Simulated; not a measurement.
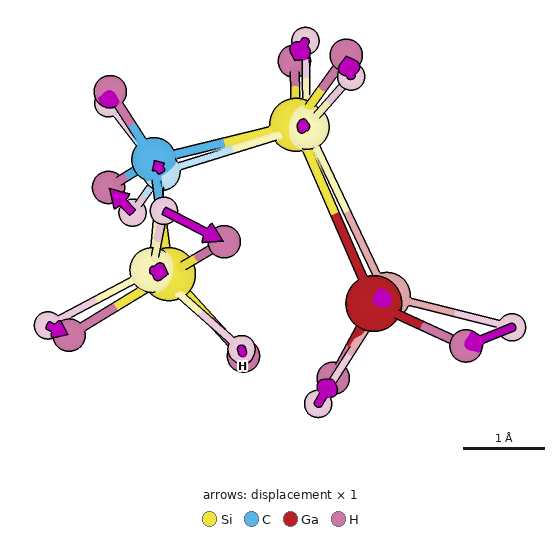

A relaxation of CH9GaSi2. The starting structure is drawn faded, the final one solid; purple arrows show the displacements, at their true length. The two geometries are superimposed by the best rigid fit.

The picture is a ball-and-stick view, seen at a tilt.

The start comes from GFN2-xTB.

Level of theory: RKS PBE0-D4/def2-TZVP.

Input file:
```yaml
crystal:
  periodic: [false, false, false]
  atoms:
    - {symbol: Si, position_ang: [-1.775870, 0.296760, 0.371070]}
    - {symbol: C, position_ang: [-0.250330, 1.146630, -0.376210]}
    - {symbol: Si, position_ang: [1.390010, 0.468260, 0.345890]}
    - {symbol: Ga, position_ang: [1.292660, -1.811730, -0.414650]}
    - {symbol: H, position_ang: [-2.953230, 0.552000, -0.462140]}
    - {symbol: H, position_ang: [-2.010240, 0.823000, 1.719280]}
    - {symbol: H, position_ang: [-1.509610, -1.158550, 0.458050]}
    - {symbol: H, position_ang: [-0.321400, 2.226640, -0.265090]}
    - {symbol: H, position_ang: [-0.237540, 0.944200, -1.450720]}
    - {symbol: H, position_ang: [2.514850, 1.289190, -0.162360]}
    - {symbol: H, position_ang: [1.379240, 0.656370, 1.814370]}
    - {symbol: H, position_ang: [0.241100, -2.352060, -1.523240]}
    - {symbol: H, position_ang: [2.240340, -3.080720, -0.054260]}
basis:
  gaussian: {orbitals: def2-TZVP}
hamiltonian: {xc: pbe0, dispersion: d4}
relax: {f_tol: 0.005, max_steps: 150}
```

Run as
```bash
dft run in.yaml --threads 4 --pin off --events-out ev --progress --plain --max-ram 10444MiB
```

> Atoms of which element are displaced furthest, and by how much?

Hydrogen: up to 1.66 Å, against 0.38 Å for gallium.

> What did the optimiser do to the structure, and how much energy did it gain?

The largest move after the best rigid fit is that of H13, 1.66 Å. Largest moves by element: H 1.66 Å, Ga 0.38 Å, Si 0.30 Å, C 0.19 Å. Among the contacts that change: Ga4–H7 3.007 → 2.136 Å, Si1–Ga4 3.805 → 3.191 Å, Ga4–H13 1.624 → 1.571 Å, Ga4–H12 1.621 → 1.576 Å. Bond angles that change, for instance: H12–Ga4–H13 105.7° → 118.7°, Si1–C2–Si3 112.4° → 105.3°, Si3–Ga4–H13 130.3° → 123.7°. Among other motions, groups turn about Si3–Ga4 by about 55°, C2–Si3 by about 25°. Over 24 geometry steps the energy falls by 25.7 kJ/mol. Largest force component: 1.2 eV/Å at the start, 0.003 eV/Å at the end.

Time and hardware: the PBE0-D4/def2-TZVP relaxation behind this (13 atoms in its input) needed 1.9 min (wall time) on 4 threads of Arm Neoverse V1. The host was shared, so the time is rough. The program was a development build.
